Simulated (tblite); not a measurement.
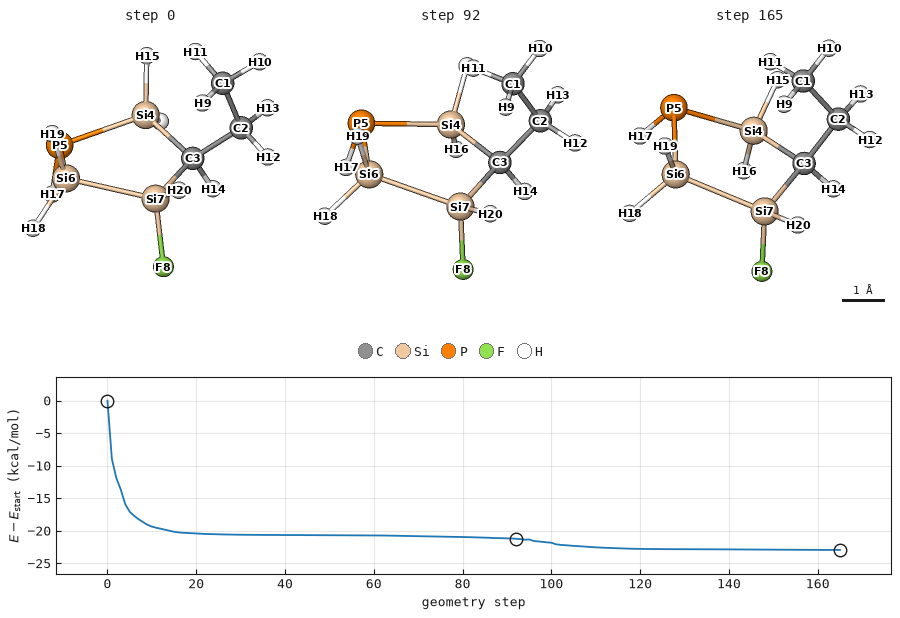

Frames of a relaxation of C3H12FPSi3, marked on the history of the run. The picture is a ball-and-stick view, seen from a free direction.

These are results of GFN2-xTB geometry optimisation, gas phase in tblite, not measurements. 

### Describe the path.

The largest move after the best rigid fit is that of H17, 1.54 Å. Largest moves by element: H 1.54 Å, P 1.13 Å, Si 0.50 Å, C 0.47 Å, F 0.47 Å. Some distances before and after: Si6–Si7 2.206 → 2.320 Å, C3–Si4 1.817 → 1.925 Å, P5–H17 1.462 → 1.377 Å, C3–Si7 1.836 → 1.914 Å. Among the angles between lasting bonds that change: Si4–P5–H17 109.6° → 95.3°, Si6–Si7–H20 109.7° → 122.4°, Si6–P5–H17 105.3° → 96.1°. Among other motions, torsion angles change about C3–Si4 by about 55°, Si4–P5 by about 50°, C3–Si7 by about 30°. The energy falls by 22.9 kcal/mol in 165 geometry steps. From step 0 to 92: H15 moves most (0.79 Å), energy −21.2 kcal/mol. From step 92 to 165: H17 moves most (0.80 Å), energy −1.73 kcal/mol.

```tsv
step	E − E(0), kcal/mol
0	0.00
1	-8.97
2	-11.89
3	-13.66
4	-15.89
5	-17.06
6	-17.69
7	-18.22
8	-18.65
9	-19.06
10	-19.35
18	-20.34
26	-20.55
34	-20.63
43	-20.66
51	-20.68
59	-20.70
67	-20.78
75	-20.88
83	-21.01
92	-21.21
100	-21.83
108	-22.45
116	-22.72
124	-22.81
132	-22.83
141	-22.85
149	-22.89
157	-22.93
165	-22.94
```

The GFN2-xTB geometry optimisation behind this (20 atoms in its input) needed 3.2 s on one thread of Arm Neoverse N1, with a peak memory of 0.18 GiB. The host was shared with other jobs.
